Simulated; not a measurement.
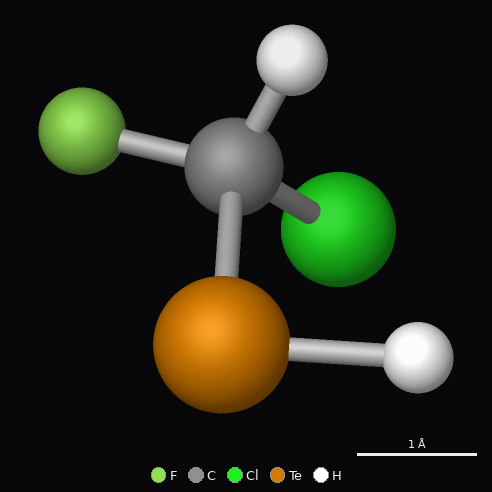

Starting geometry of the run.

Input file:

```yaml
crystal:
  periodic: [false, false, false]
  atoms:
    - {symbol: F, position_ang: [0.151503, -1.790630, -0.270422]}
    - {symbol: C, position_ang: [0.335308, -0.455116, -0.127739]}
    - {symbol: Cl, position_ang: [1.272729, -0.136284, 1.328982]}
    - {symbol: Te, position_ang: [-1.638108, 0.447983, -0.118083]}
    - {symbol: H, position_ang: [0.914822, -0.086722, -0.971735]}
    - {symbol: H, position_ang: [-0.994255, 1.956668, 0.112698]}
basis:
  gaussian: {orbitals: def2-SVP}
hamiltonian: {xc: {name: r2SCAN}}
md: {timestep: 1 fs, n_steps: 30, ensemble: nvt_langevin, temperature: 1000, initial_velocities: maxwell_boltzmann, friction: 0.01, seed: 844}
```

It was started with:

```sh
dft run in.yaml --threads 2 --pin off --events-out ev --progress --plain --max-ram 4352MiB
```

Output (its end):

```
mean field -23594.34934506 eV, -867.0763456065 hartree, gradient 1.9e-5 eV, S^2 0.000000; 1 other end points of the search recorded, 0 dependent functions left out
the calculation of the forces begins
reference -23594.34935192 eV, -867.0763458587 hartree; 29, 29 occupied and 53, 53 virtual orbitals, 937 factors
md step    30: t =    30.00 fs  T =   725.5 K  F+E_penalty+E_count = -23594.34934506 eV  E_kin = 0.562672 eV  (27 SCF iters)
Total energy: -23594.34935192 eV, -867.0763458587 hartree
Atom 0 at    -0.031959    -1.872130    -0.364720 Å, force     0.303590    -1.697826    -0.436656 eV/Å
Atom 1 at     0.270241    -0.612791    -0.370532 Å, force     0.698048     2.285546     1.849485 eV/Å
Atom 2 at     1.224612    -0.135332     1.252610 Å, force     0.099601    -0.676046    -0.992635 eV/Å
Atom 3 at    -1.609185     0.443519    -0.040831 Å, force     0.183268     1.110728    -0.097278 eV/Å
Atom 4 at     0.994037    -0.278899    -1.154742 Å, force    -0.608213    -0.416288     0.153794 eV/Å
Atom 5 at    -0.728919     1.710298     0.732174 Å, force    -0.676294    -0.606114    -0.476709 eV/Å
Dipole moment:    -0.084057     0.117687    -0.309773 e Å
```

The calculation finished and met its thresholds.

Time and hardware: the calculation behind this (6 atoms in its input) took 88 s of wall time on 2 threads of Arm Neoverse V1. The host was shared, so the time is rough. The program was a development build.
